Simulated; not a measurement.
**Ba2CaS3: relaxing a made-up structure**

This structure for Ba2CaS3 is made up. Its elements were placed in a known structure type with a cell scaled to their sizes. What cell does the guess relax to, and how far off was it?

Calculated with an electronic-structure code; DFT, PBE, plane-wave PAW, files of the set soft_1, scalar-relativistic, no spin, cell and ions relaxed at zero pressure; PAW set soft_1.

### Step 1. Set-up

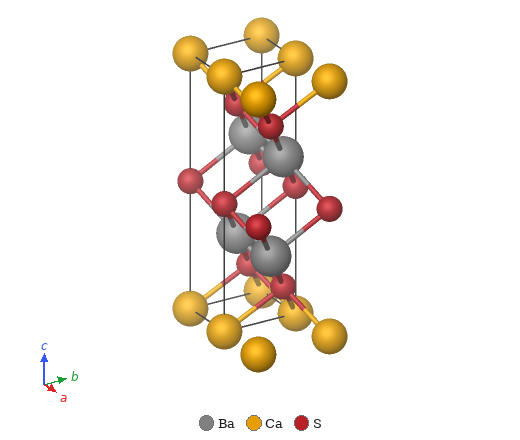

Start, viewed slightly off an axis; barium grey, calcium orange, sulfur red. 2×1×1 cells are drawn. Bonds to atoms that aren't drawn are left out. Some periodic images of atoms are drawn too.

### Step 2. Relaxing cell and atoms

The guessed cell has no reason to be at equilibrium. It is relaxed with the atoms, within the space group of the guess.

File input.yaml:

```yaml
crystal:
  lattice:
    - [4.059, 0.0, 0.0]
    - [-2.0295, 3.515197114, 0.0]
    - [0.0, 0.0, 9.898]
  atoms:
    - { symbol: Ba, position: [0.666666667, 0.333333333, 0.3318] }
    - { symbol: Ba, position: [0.333333333, 0.666666667, 0.6682] }
    - { symbol: Ca, position: [0.0, 0.0, 0.0] }
    - { symbol: S, position: [0.0, 0.0, 0.5] }
    - { symbol: S, position: [0.666666667, 0.333333333, 0.841] }
    - { symbol: S, position: [0.333333333, 0.666666667, 0.159] }
kpoints:
  mp_grid: { grid: [8, 8, 3] }
scf:
  occupations: { method: fermi_dirac, width: 0.05 }
hamiltonian:
  xc: pbe
  pseudopotentials: { kind: paw, paw: { folder: soft_1 } }
relax:
  f_tol: 0.015
  max_steps: 70
  cell: {}
output:
  forces: true
  stress: true
```

The run is started by

```bash
$ dft run input.yaml --threads 4 --pin off --max-ram 10240MiB --backend cpu --events-out ev --progress --plain --runs-dir out
```

Numbers of over 12 decimals in the logs are rounded to 6 here.

The program printed:

```text
Engine: dft, aarch64-unknown-linux-gnu
Pseudopotentials: kind: paw
Pseudopotential: Ba, paw, valence charge 10, recommended cutoff 420 eV (normal), soft_1/Ba.paw
Pseudopotential: Ca, paw, valence charge 10, recommended cutoff 420 eV (normal), soft_1/Ca.paw
Pseudopotential: S, paw, valence charge 6, recommended cutoff 420 eV (normal), soft_1/S.paw
Functional definition: PBE
  parameter kappa = 0.804
  parameter beta = 0.066725
  exchange = pbe_x(kappa = kappa, mu = beta*pi^2/3)
  correlation = pbe_c(beta = beta)
Crystal: 6 atoms, lattice volume = 141.226 Å³
Basis set: ecut = 420 eV, 2793 PW (Γ), exchange–correlation on 60×60×144 points (8 copies of the dense FFT grid, shifted against one another)
Bands: 30, of which v1, the nominal top of the filled ones, is band 24 counted from 1 (23 counted from 0)
Symmetry: 12 space group operations
Space group: P-3m1 (ITA 164), of the structure as read, at distance tolerance 5.2e-5 Å
k-points: 25 of 192
Non-local potential: Ba, projectors of the file, l = 0: 3, l = 1: 2, l = 2: 2, l = 3: 2
Non-local potential: Ca, projectors of the file, l = 0: 3, l = 1: 2, l = 2: 2
Non-local potential: S, projectors of the file, l = 0: 2, l = 1: 2, l = 2: 1
PAW form: soft (Blöchl's): semilocal exchange-correlation on the pseudo side does not see the compensation charge
PAW one-centre angular grid: Ba, 194 points (default); XC on 64 Gauss nodes
PAW one-centre angular grid: Ca, 110 points (default); XC on 64 Gauss nodes
PAW one-centre angular grid: S, 110 points (default); XC on 64 Gauss nodes
Initial density: superposition of atomic densities (chi_scale 0.1, normalization cell, long waves kept (reshape's long-wave potential 0.17 eV rms))
Initial wavefunctions: pseudopotential atomic-orbital guess
Functional: x = pbe(κ = 0.804, μ = 0.219515), c = pbe(β = 0.066725)
SCF iter   1: F=—  HF=-16433.961830 eV  |F-HF|=—  |Δ(HF+E_count)|=         —  Δρ=3.03e-2  dr2=4.14e0  ethr=3.10e-3  ⟨swp⟩=12.0  Hψ=4749  notcnv=0  defer=1
preconditioner: auto → Resta (q_TF=auto, 2.279 Å⁻¹)  ε∞=4.1  [insulator: Δε(μ)=1.014 eV  Ē_g=10.697 eV  σ=0.050 eV  W_gap=1.00  n_scr=36 (ndim 8)  ℏωp=18.7 eV  f_vac=0.000  D(μ)=0.00/eV (n_scr^D=0)  ε∞_Penn≈4.1]
SCF iter   2: F=—  HF=-16433.117220 eV  |F-HF|=—  |Δ(HF+E_count)|=   8.45e-1  Δρ=1.53e-2  dr2=5.87e-1  ethr=3.10e-3  ⟨swp⟩=4.0  Hψ=1691  notcnv=0  defer=33
SCF iter   3: F=—  HF=-16433.026981 eV  |F-HF|=—  |Δ(HF+E_count)|=   9.02e-2  Δρ=6.28e-3  dr2=7.87e-2  ethr=1.22e-3  ⟨swp⟩=4.1  Hψ=1556  notcnv=0  defer=33
SCF iter   4: F=—  HF=-16433.045235 eV  |F-HF|=—  |Δ(HF+E_count)|=   1.83e-2  Δρ=1.22e-3  dr2=3.00e-3  ethr=1.64e-4  ⟨swp⟩=3.4  Hψ=1459  notcnv=0  defer=33
SCF iter   5: F=—  HF=-16433.047380 eV  |F-HF|=—  |Δ(HF+E_count)|=   2.14e-3  Δρ=3.24e-4  dr2=1.95e-4  ethr=6.25e-6  ⟨swp⟩=2.2  Hψ=1036  notcnv=0  defer=33
SCF iter   6: F=—  HF=-16433.047638 eV  |F-HF|=—  |Δ(HF+E_count)|=   2.58e-4  Δρ=7.50e-5  dr2=8.64e-6  ethr=4.07e-7  ⟨swp⟩=2.0  Hψ=1176  notcnv=0  defer=33
SCF iter   7: F=—  HF=-16433.047642 eV  |F-HF|=—  |Δ(HF+E_count)|=   3.74e-6  Δρ=1.82e-5  dr2=4.07e-7  ethr=1.80e-8  ⟨swp⟩=2.0  Hψ=1285  notcnv=0  defer=33
SCF iter   8: F=-16433.047643 eV  HF=-16433.047643 eV  |F-HF|=1.91e-8  |Δ(HF+E_count)|=   7.88e-7  Δρ=3.47e-6  dr2=1.58e-8  ethr=2.08e-10  ⟨swp⟩=5.1  Hψ=2859  notcnv=0
SCF 1 converged in 8 iterations: F = -16433.047643 eV  dr2 = 1.58e-8
  greatest PAW one-centre occupation: 0.995 electrons in one spin orbital (limit 2), on the Ca atom at site 2 (counted from 0), in its partial waves of l = 0
relax step   1: F+E_penalty+E_count = -16433.04764263 eV  Δ(F+E_penalty+E_count) = +0.000e0 eV  max|allowed force component| = 1.298e0 eV/Å  Δτ_max = 0.0000 Å  P = +18.944 GPa  Ω = 141.226 Å³  (8 SCF iters, dr2 threshold 1.00e-7 eV, accepted)
Crystal: 6 atoms, lattice volume = 162.449 Å³
Basis set: ecut = 420 eV, 3185 PW (Γ), exchange–correlation on 60×60×144 points (8 copies of the dense FFT grid, shifted against one another)
Initial density: handed on by an earlier stage of this run
Initial wavefunctions: those handed on with the density
iter 1 solved again at ethr=5.07e-4 eV; its pass at ethr=3.10e-3 eV (dr2=2.43e-1 eV) is discarded
SCF iter   1: F=—  HF=-16434.825811 eV  |F-HF|=—  |Δ(HF+E_count)|=         —  Δρ=5.55e-3  dr2=2.38e-1  ethr=5.07e-4  ⟨swp⟩=1.1  Hψ=5390  notcnv=0
preconditioner: auto → Resta (q_TF=auto, 2.227 Å⁻¹)  ε∞=3.8  [insulator: Δε(μ)=2.082 eV  Ē_g=10.519 eV  σ=0.050 eV  W_gap=1.00  n_scr=36 (ndim 8)  ℏωp=17.5 eV  f_vac=0.004  D(μ)=0.00/eV (n_scr^D=0)  ε∞_Penn≈3.8]
SCF iter   2: F=—  HF=-16434.789404 eV  |F-HF|=—  |Δ(HF+E_count)|=   3.64e-2  Δρ=2.60e-3  dr2=2.97e-2  ethr=4.96e-4  ⟨swp⟩=3.5  Hψ=1180  notcnv=0
SCF iter   3: F=—  HF=-16434.790596 eV  |F-HF|=—  |Δ(HF+E_count)|=   1.19e-3  Δρ=1.11e-3  dr2=2.57e-3  ethr=6.19e-5  ⟨swp⟩=3.1  Hψ=1377  notcnv=0  defer=28
SCF iter   4: F=—  HF=-16434.792451 eV  |F-HF|=—  |Δ(HF+E_count)|=   1.86e-3  Δρ=2.24e-4  dr2=1.27e-4  ethr=5.35e-6  ⟨swp⟩=2.0  Hψ=1210  notcnv=0  defer=28
SCF iter   5: F=—  HF=-16434.792531 eV  |F-HF|=—  |Δ(HF+E_count)|=   8.03e-5  Δρ=7.17e-5  dr2=1.20e-5  ethr=2.65e-7  ⟨swp⟩=2.2  Hψ=1084  notcnv=0  defer=28
SCF iter   6: F=—  HF=-16434.792547 eV  |F-HF|=—  |Δ(HF+E_count)|=   1.62e-5  Δρ=1.62e-5  dr2=7.91e-7  ethr=2.50e-8  ⟨swp⟩=2.0  Hψ=1172  notcnv=0  defer=28
SCF iter   7: F=-16434.792548 eV  HF=-16434.792548 eV  |F-HF|=2.16e-8  |Δ(HF+E_count)|=   4.90e-7  Δρ=3.31e-6  dr2=1.51e-8  ethr=1.25e-9  ⟨swp⟩=4.8  Hψ=2476  notcnv=0
SCF 2 converged in 7 iterations: F = -16434.792548 eV  dr2 = 1.51e-8
relax step   2: F+E_penalty+E_count = -16434.79254775 eV  Δ(F+E_penalty+E_count) = -1.745e0 eV  max|allowed force component| = 2.824e-1 eV/Å  Δτ_max = 0.1133 Å  P = +5.365 GPa  Ω = 162.449 Å³  energy of the carried Pulay correction = -3.746e-3 eV  (7 SCF iters, dr2 threshold 6.00e-7 eV, accepted)
Crystal: 6 atoms, lattice volume = 173.754 Å³
Basis set: ecut = 420 eV, 3389 PW (Γ), exchange–correlation on 60×60×144 points (8 copies of the dense FFT grid, shifted against one another)
iter 1 solved again at ethr=4.56e-5 eV; its pass at ethr=3.10e-3 eV (dr2=2.19e-2 eV) is discarded
SCF iter   1: F=—  HF=-16435.024557 eV  |F-HF|=—  |Δ(HF+E_count)|=         —  Δρ=1.83e-3  dr2=2.20e-2  ethr=4.56e-5  ⟨swp⟩=2.4  Hψ=4913  notcnv=0
preconditioner: auto → Resta (q_TF=auto, 2.202 Å⁻¹)  ε∞=3.6  [insulator: Δε(μ)=2.185 eV  Ē_g=10.480 eV  σ=0.050 eV  W_gap=1.00  n_scr=36 (ndim 8)  ℏωp=16.9 eV  f_vac=0.000  D(μ)=0.00/eV (n_scr^D=0)  ε∞_Penn≈3.6]
SCF iter   2: F=—  HF=-16435.021763 eV  |F-HF|=—  |Δ(HF+E_count)|=   2.79e-3  Δρ=9.93e-4  dr2=3.39e-3  ethr=4.56e-5  ⟨swp⟩=2.2  Hψ=1049  notcnv=0
SCF iter   3: F=—  HF=-16435.022490 eV  |F-HF|=—  |Δ(HF+E_count)|=   7.27e-4  Δρ=4.48e-4  dr2=5.31e-4  ethr=7.06e-6  ⟨swp⟩=2.4  Hψ=1147  notcnv=0
SCF iter   4: F=—  HF=-16435.022890 eV  |F-HF|=—  |Δ(HF+E_count)|=   3.99e-4  Δρ=8.32e-5  dr2=2.06e-5  ethr=1.11e-6  ⟨swp⟩=2.0  Hψ=1183  notcnv=0
SCF iter   5: F=—  HF=-16435.022910 eV  |F-HF|=—  |Δ(HF+E_count)|=   2.02e-5  Δρ=2.66e-5  dr2=1.61e-6  ethr=4.29e-8  ⟨swp⟩=2.0  Hψ=1085  notcnv=0
SCF iter   6: F=-16435.022912 eV  HF=-16435.022912 eV  |F-HF|=6.03e-8  |Δ(HF+E_count)|=   1.88e-6  Δρ=5.48e-6  dr2=5.44e-8  ethr=1.25e-9  ⟨swp⟩=5.0  Hψ=2683  notcnv=0
SCF 3 converged in 6 iterations: F = -16435.022912 eV  dr2 = 5.44e-8
relax step   3: F+E_penalty+E_count = -16435.02291175 eV  Δ(F+E_penalty+E_count) = -2.304e-1 eV  max|allowed force component| = 1.478e-1 eV/Å  Δτ_max = 0.0065 Å  P = +1.275 GPa  Ω = 173.754 Å³  energy of the carried Pulay correction = -5.537e-3 eV  (6 SCF iters, dr2 threshold 6.00e-7 eV, accepted)
Crystal: 6 atoms, lattice volume = 177.419 Å³
Basis set: ecut = 420 eV, 3449 PW (Γ), exchange–correlation on 60×60×144 points (8 copies of the dense FFT grid, shifted against one another)
iter 1 solved again at ethr=1.35e-5 eV; its pass at ethr=3.10e-3 eV (dr2=6.50e-3 eV) is discarded
SCF iter   1: F=—  HF=-16435.047072 eV  |F-HF|=—  |Δ(HF+E_count)|=         —  Δρ=1.19e-3  dr2=6.39e-3  ethr=1.35e-5  ⟨swp⟩=2.4  Hψ=4896  notcnv=0
preconditioner: auto → Resta (q_TF=auto, 2.194 Å⁻¹)  ε∞=3.6  [insulator: Δε(μ)=2.154 eV  Ē_g=10.435 eV  σ=0.050 eV  W_gap=1.00  n_scr=36 (ndim 8)  ℏωp=16.7 eV  f_vac=0.000  D(μ)=0.00/eV (n_scr^D=0)  ε∞_Penn≈3.6]
SCF iter   2: F=—  HF=-16435.046455 eV  |F-HF|=—  |Δ(HF+E_count)|=   6.18e-4  Δρ=6.26e-4  dr2=1.01e-3  ethr=1.33e-5  ⟨swp⟩=2.5  Hψ=1026  notcnv=0
SCF iter   3: F=—  HF=-16435.046634 eV  |F-HF|=—  |Δ(HF+E_count)|=   1.79e-4  Δρ=1.90e-4  dr2=7.71e-5  ethr=2.10e-6  ⟨swp⟩=2.3  Hψ=1107  notcnv=0
SCF iter   4: F=—  HF=-16435.046663 eV  |F-HF|=—  |Δ(HF+E_count)|=   2.95e-5  Δρ=3.98e-5  dr2=4.41e-6  ethr=1.61e-7  ⟨swp⟩=2.4  Hψ=1202  notcnv=0
SCF iter   5: F=-16435.046669 eV  HF=-16435.046669 eV  |F-HF|=1.53e-7  |Δ(HF+E_count)|=   6.09e-6  Δρ=1.05e-5  dr2=4.04e-7  ethr=1.25e-9  ⟨swp⟩=5.0  Hψ=2895  notcnv=0
SCF 4 converged in 5 iterations: F = -16435.046669 eV  dr2 = 4.04e-7
relax step   4: F+E_penalty+E_count = -16435.04666936 eV  Δ(F+E_penalty+E_count) = -2.376e-2 eV  max|allowed force component| = 2.154e-2 eV/Å  Δτ_max = 0.0338 Å  P = +0.168 GPa  Ω = 177.419 Å³  energy of the carried Pulay correction = -6.090e-3 eV  (5 SCF iters, dr2 threshold 6.00e-7 eV, accepted)
Crystal: 6 atoms, lattice volume = 178.127 Å³
Basis set: ecut = 420 eV, 3497 PW (Γ), exchange–correlation on 60×60×144 points (8 copies of the dense FFT grid, shifted against one another)
iter 1 solved again at ethr=2.82e-7 eV; its pass at ethr=3.10e-3 eV (dr2=1.36e-4 eV) is discarded
SCF iter   1: F=—  HF=-16435.047321 eV  |F-HF|=—  |Δ(HF+E_count)|=         —  Δρ=2.45e-4  dr2=1.26e-4  ethr=2.82e-7  ⟨swp⟩=3.2  Hψ=4708  notcnv=0
preconditioner: auto → Resta (q_TF=auto, 2.193 Å⁻¹)  ε∞=3.6  [insulator: Δε(μ)=2.140 eV  Ē_g=10.433 eV  σ=0.050 eV  W_gap=1.00  n_scr=36 (ndim 8)  ℏωp=16.7 eV  f_vac=0.000  D(μ)=0.00/eV (n_scr^D=0)  ε∞_Penn≈3.6]
SCF iter   2: F=—  HF=-16435.047264 eV  |F-HF|=—  |Δ(HF+E_count)|=   5.76e-5  Δρ=1.30e-4  dr2=3.37e-5  ethr=2.62e-7  ⟨swp⟩=2.0  Hψ=1276  notcnv=0
SCF iter   3: F=—  HF=-16435.047273 eV  |F-HF|=—  |Δ(HF+E_count)|=   8.81e-6  Δρ=2.65e-5  dr2=1.57e-6  ethr=7.01e-8  ⟨swp⟩=2.4  Hψ=1181  notcnv=0
SCF iter   4: F=—  HF=-16435.047274 eV  |F-HF|=—  |Δ(HF+E_count)|=   1.63e-6  Δρ=8.05e-6  dr2=2.17e-7  ethr=3.28e-9  ⟨swp⟩=2.7  Hψ=1250  notcnv=0
SCF iter   5: F=-16435.047274 eV  HF=-16435.047274 eV  |F-HF|=1.04e-8  |Δ(HF+E_count)|=   1.40e-7  Δρ=1.94e-6  dr2=8.63e-9  ethr=3.33e-10  ⟨swp⟩=4.2  Hψ=2397  notcnv=0
SCF 5 converged in 5 iterations: F = -16435.047274 eV  dr2 = 8.63e-9
relax step   5: F+E_penalty+E_count = -16435.04727437 eV  Δ(F+E_penalty+E_count) = -6.050e-4 eV  max|allowed force component| = 4.505e-3 eV/Å  Δτ_max = 0.0066 Å  P = -0.007 GPa  Ω = 178.127 Å³  energy of the carried Pulay correction = -6.196e-3 eV  (5 SCF iters, dr2 threshold 1.60e-7 eV, accepted)
Initial wavefunctions: pseudopotential atomic-orbital guess (no wavefunctions were taken with the density)
iter 1 solved again at ethr=7.86e-7 eV; its pass at ethr=3.10e-3 eV (dr2=3.77e-4 eV) is discarded
SCF iter   1: F=—  HF=-16435.054733 eV  |F-HF|=—  |Δ(HF+E_count)|=         —  Δρ=1.64e-4  dr2=5.39e-6  ethr=7.86e-7  ⟨swp⟩=3.1  Hψ=6642  notcnv=0
preconditioner: auto → Resta (q_TF=auto, 2.193 Å⁻¹)  ε∞=3.6  [insulator: Δε(μ)=2.139 eV  Ē_g=10.430 eV  σ=0.050 eV  W_gap=1.00  n_scr=36 (ndim 8)  ℏωp=16.7 eV  f_vac=0.000  D(μ)=0.00/eV (n_scr^D=0)  ε∞_Penn≈3.6]
SCF iter   2: F=—  HF=-16435.054717 eV  |F-HF|=—  |Δ(HF+E_count)|=   1.59e-5  Δρ=8.70e-5  dr2=1.48e-6  ethr=1.12e-8  ⟨swp⟩=2.0  Hψ=1055  notcnv=0
SCF iter   3: F=—  HF=-16435.054732 eV  |F-HF|=—  |Δ(HF+E_count)|=   1.49e-5  Δρ=2.56e-6  dr2=4.63e-9  ethr=3.09e-9  ⟨swp⟩=2.0  Hψ=1200  notcnv=0
SCF iter   4: F=—  HF=-16435.054732 eV  |F-HF|=—  |Δ(HF+E_count)|=   9.90e-9  Δρ=6.08e-7  dr2=4.28e-10  ethr=9.64e-12  ⟨swp⟩=2.0  Hψ=1326  notcnv=0
SCF iter   5: F=-16435.054732 eV  HF=-16435.054732 eV  |F-HF|=2.55e-11  |Δ(HF+E_count)|=  5.09e-10  Δρ=1.41e-7  dr2=3.56e-11  ethr=1.00e-12  ⟨swp⟩=5.0  Hψ=2850  notcnv=0
SCF 6 converged in 5 iterations: F = -16435.054732 eV  dr2 = 3.56e-11
relax step   6: F+E_penalty+E_count = -16435.05473195 eV  Δ(F+E_penalty+E_count) = -7.458e-3 eV  max|allowed force component| = 4.879e-3 eV/Å  Δτ_max = 0.0000 Å  P = +0.024 GPa  Ω = 178.127 Å³  stress off target by 4.02e-2 GPa  SCF on the basis re-selected at this cell (its energy is not comparable with the rows above)  (5 SCF iters)
basis re-selected at this cell: Δ(F+E_penalty+E_count) = -7.458e-3 eV, ΔP = +0.031 GPa vs the last step (what re-selecting the basis moved, of the pressure what is left beyond the Pulay correction that the steps carried, after the strain that the cell walked since its last selection, with what the two solves' SCF thresholds leave and, on support functions, any second-order correction that the steps lacked; it is no m [...]
SCF converged after 5 iterations
Free energy (F): -16435.054732 eV
Harris-Foulkes:  -16435.054732 eV  (|F-HF|=2.55e-11)
Internal energy: -16435.054732 eV  (E = F + TS)
E sigma→0 (E₀):  -16435.054732 eV
Fermi energy:    6.901880 eV
--- Per-component energies (eV) ---
  E_band       = -241.478820
  E_kinetic    = 891.143610
  E_local      = -1774.120903  (includes V_loc(G=0)·N_el)
  E_nonlocal   = 379.121282
  E_hartree    = 557.122209
  E_xc         = -794.036314
  E_vxc        = -666.938353  (∫ρ·V_xc dr)
  E_paw        = -13081.456959  (= ΣΔE_a)
  E_vpaw       = -184.928819  (= ΣTr[D̂ρ^β])
  E_aug_tail   = -0.000010  (compensation charges beyond the density's cutoff)
  E_ewald      = -2612.827648
  E_smearing   = -0.000000  (= −TS)
  E_closure    = 0.000000  (closes the sum)
  Σ components = -16435.054732   (vs F -16435.054732, Δ=0.00e0)
--- Forces (eV/Å), atoms counted from 1 ---
  atom   1  Ba    -0.00000000    -0.00000000    -0.00487884
  atom   2  Ba     0.00000000     0.00000000     0.00487884
  atom   3  Ca    -0.00000000     0.00000000     0.00000000
  atom   4  S      0.00000000    -0.00000000     0.00000000
  atom   5  S      0.00000000    -0.00000000    -0.00023456
  atom   6  S      0.00000000     0.00000000     0.00023456
  max |Σ_I F_I| component: 8.13e-19 eV/Å
--- Stress (GPa, compression-positive) ---
        0.016369       0.000000       0.000000
        0.000000       0.016369      -0.000000
        0.000000      -0.000000       0.040178
  P = ⅓ Tr σ = 0.0243 GPa (0.243 kbar)
--- Relaxed structure (5 steps of the walk, 5 accepted, 1 SCFs on fresh bases) ---
  F+E_penalty+E_count = -16435.05473195 eV   max|allowed force component| = 4.879e-3 eV/Å   (the final SCF, on the basis selected at the relaxed cell)
  cell:  # Å, volume = 178.1268 Å³
    - [4.371905, 0.0, 0.0]
    - [-2.185953, 3.786181, 0]
    - [0.0, 0, 10.761113]
  atoms:
    - { symbol: Ba, position: [0.666667, 0.333333, 0.322002] }
    - { symbol: Ba, position: [0.333333, 0.666667, 0.677998] }
    - { symbol: Ca, position: [0, 0, 0] }
    - { symbol: S, position: [0, 0, 0.500000] }
    - { symbol: S, position: [0.666667, 0.333333, 0.855851] }
    - { symbol: S, position: [0.333333, 0.666667, 0.144149] }
```

Elapsed: 8.1 s, on 4 threads of Arm Neoverse V2, shared host; peak memory 0.54 GiB.

Relaxation path:

```tsv
step	energy less that of the first step (eV)	largest force component (eV/Å)	pressure (GPa)	volume (Å³)
1	0.0000	1.2979	18.94	141.23
2	-1.7449	0.2824	5.36	162.45
3	-1.9753	0.1478	1.27	173.75
4	-1.9990	0.0215	0.17	177.42
5	-1.9996	0.0045	-0.01	178.13
6*	-2.0071	0.0049	0.02	178.13
```

Relaxation steps marked * repeat the geometry before them on a plane-wave basis chosen anew for their cell, so energy and pressure can jump there.

Forces are held to the 12 operations that the run works with; a distortion that breaks them can't arise in this run.

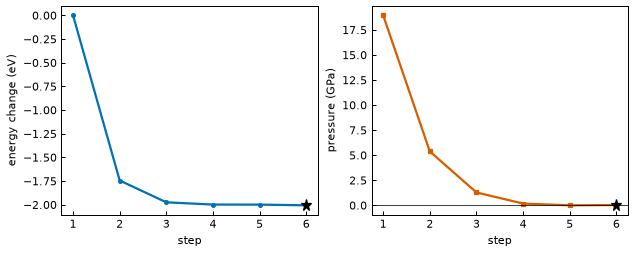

Energy and pressure along the relaxation. Stars mark steps on a basis chosen anew.

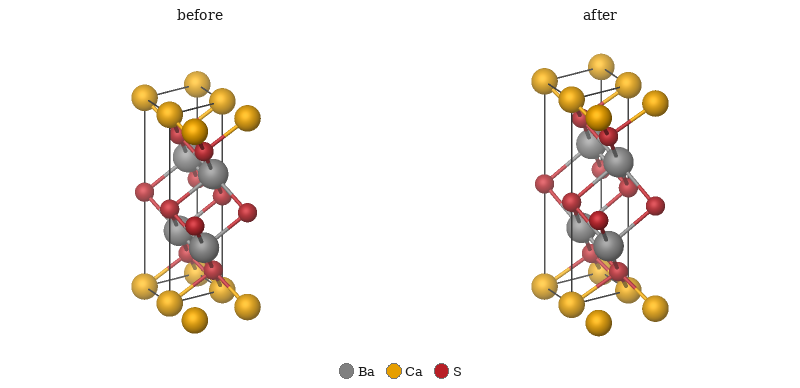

The structure before and after the relaxation, drawn at the same scale. Bonds to atoms that aren't drawn are left out.

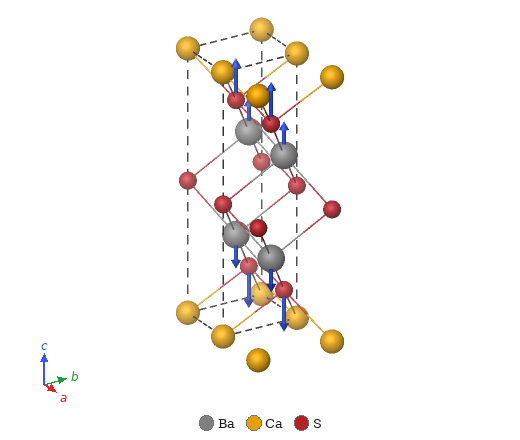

Displacements in the relaxation, exaggerated, measured against the changing cell; the longest in the cell stands for 0.16 Å. Bonds to atoms that aren't drawn are left out. 2×1×1 cells are drawn. Some periodic images of atoms are drawn too.

```tsv
conventional cell, symmetrised	before	after	change
a (Å)	4.059	4.372	+7.7 %
b (Å)	4.059	4.372	+7.7 %
c (Å)	9.898	10.761	+8.7 %
volume (Å³/atom)	23.54	29.69	+26.1 %
```

The atoms that moved most (Å, as changes of fractional coordinates times the final cell):

```tsv
atom	dx	dy	dz	length
S5	0.000	0.000	0.160	0.160
S6	0.000	0.000	-0.160	0.160
Ba2	0.000	0.000	0.105	0.105
Ba1	0.000	0.000	-0.105	0.105
```

The relaxed structure:

```cif
data_structure
_symmetry_space_group_name_H-M 'P 1'
_symmetry_Int_Tables_number 1
_cell_length_a 4.3719
_cell_length_b 4.3719
_cell_length_c 10.7611
_cell_angle_alpha 90.000
_cell_angle_beta 90.000
_cell_angle_gamma 120.000
_cell_volume 178.13
loop_
_atom_site_label
_atom_site_type_symbol
_atom_site_fract_x
_atom_site_fract_y
_atom_site_fract_z
_atom_site_occupancy
Ba1 Ba 0.66667 0.33333 0.32200 1
Ba2 Ba 0.33333 0.66667 0.67800 1
Ca3 Ca 0.00000 0.00000 0.00000 1
S4 S 0.00000 0.00000 0.50000 1
S5 S 0.66667 0.33333 0.85585 1
S6 S 0.33333 0.66667 0.14415 1
```

Numbers from this step:

```yaml
free_energy: -16435.0547 eV
fermi_energy: 6.902 eV
gap_by_band_count: 2.139 eV
electrons: 48
symmetry_operations: 12
pressure: 0.02431 GPa
```

The shortest distance of each pair, which need not be the same contact before and after:

```tsv
pair	guess (Å)	relaxed (Å)
Ca–S	2.823	2.963
Ba–S	2.875	3.168
S–S	3.924	4.000
Ba–Ca	4.035	4.287
Ba–Ba	4.059	4.372
```

The relaxation ends with a largest force component of 0.0049 eV/Å and a pressure of 0.02 GPa.

### Step 3. Outcome

```yaml
space_group_relaxed: P-3m1
conventional_cell: a = 4.372, b = 4.372, c = 10.761 Å; α = 90.0°, β = 90.0°, γ = 120.0°
volume_per_atom: 29.69 Å³ (guess 23.54)
```

Ba2CaS3 relaxes to P-3m1 with a = 4.372, b = 4.372 and c = 10.761 Å. The guessed volume was 21 % too small. The space group P-3m1 was held in the relaxation, so the end point is a stationary structure within it and may be a saddle against distortions or other arrangements. Mesh and cutoff weren't tested. A vector of the cell changed its length by 9 %, more than the volume shows. Spin-orbit coupling is left out, which can matter for elements this heavy. No dispersion term is used, so weakly bound directions may come out too long. Nothing here tests whether the compound is stable against decomposition.

[Logs are printed without paths, hosts, clocks, repeated set-up lines and the standing remarks that a program may print on its own settings, such as how far it seeks lower states.]

[Hosts, paths, dates, database ids (printed as entryN), source tags and the programs' standing remarks are cut or masked in the printed files.]
